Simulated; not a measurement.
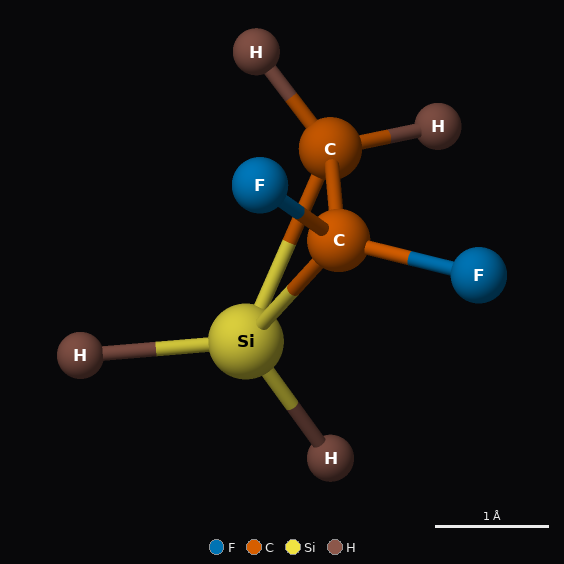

The structure as it stands in the input.

Input file:

```yaml
crystal:
  periodic: [false, false, false]
  atoms:
    - {symbol: F, position_ang: [1.961034, -0.499267, 0.163934]}
    - {symbol: C, position_ang: [0.698601, -0.510359, -0.316526]}
    - {symbol: F, position_ang: [0.666046, -1.268570, -1.433987]}
    - {symbol: C, position_ang: [0.036396, 0.843709, -0.431968]}
    - {symbol: Si, position_ang: [-0.791784, -0.311081, 0.794687]}
    - {symbol: H, position_ang: [0.624557, 1.676500, -0.057582]}
    - {symbol: H, position_ang: [-0.449070, 1.038582, -1.383795]}
    - {symbol: H, position_ang: [-2.067776, -0.947551, 0.411232]}
    - {symbol: H, position_ang: [-0.589304, -0.068163, 2.237005]}
basis:
  gaussian: {orbitals: "6-31G*"}
hamiltonian: {xc: {name: BLYP}}
md: {timestep: 1 fs, n_steps: 50, ensemble: nvt_langevin, temperature: 1500, initial_velocities: maxwell_boltzmann, friction: 0.01, seed: 568}
```

Command:

```sh
dft run in.yaml --threads 2 --pin off --events-out ev --progress --plain --max-ram 4352MiB
```

Output (its end):

```
mean field -15444.75813841 eV, -567.5843927535 hartree, gradient 2.8e-5 eV, S^2 0.000000; 1 other end points of the search recorded, 0 dependent functions left out
the calculation of the forces begins
reference -15444.75840447 eV, -567.5844025310 hartree; 24, 24 occupied and 63, 63 virtual orbitals, 964 factors
md step    50: t =    50.00 fs  T =   433.4 K  F+E_penalty+E_count = -15444.75813841 eV  E_kin = 0.504187 eV  (30 SCF iters)
Total energy: -15444.75840447 eV, -567.5844025310 hartree
Atom 0 at     2.036050    -0.446836     0.157877 Å, force     0.440930    -0.374360     0.085484 eV/Å
Atom 1 at     0.716125    -0.535613    -0.117439 Å, force     4.634286     0.105214    -4.814592 eV/Å
Atom 2 at     0.427945    -1.382486    -1.241886 Å, force     1.023885     0.100764     0.026699 eV/Å
Atom 3 at    -0.072854     0.854666    -0.336800 Å, force     1.961537     1.295193    -2.550249 eV/Å
Atom 4 at    -0.642549    -0.443451     0.784394 Å, force    -7.813329    -0.166426     4.213492 eV/Å
Atom 5 at     0.552328     1.829311    -0.395289 Å, force    -0.791645    -1.485982     0.971405 eV/Å
Atom 6 at    -0.414389     0.720443    -1.401203 Å, force    -0.502306     0.253469     0.871550 eV/Å
Atom 7 at    -1.963652    -1.026364     0.180407 Å, force     0.998021     0.052321     0.630294 eV/Å
Atom 8 at    -0.676989    -0.425541     2.249365 Å, force     0.048622     0.219807     0.565916 eV/Å
Dipole moment:    -0.105723     0.134693     0.157626 e Å
```

Self-consistency was reached.

Run time: the run behind this (9 atoms in its input) needed 77 s of wall time on 2 threads of Arm Neoverse V2. The host was shared, and the program was a development build.
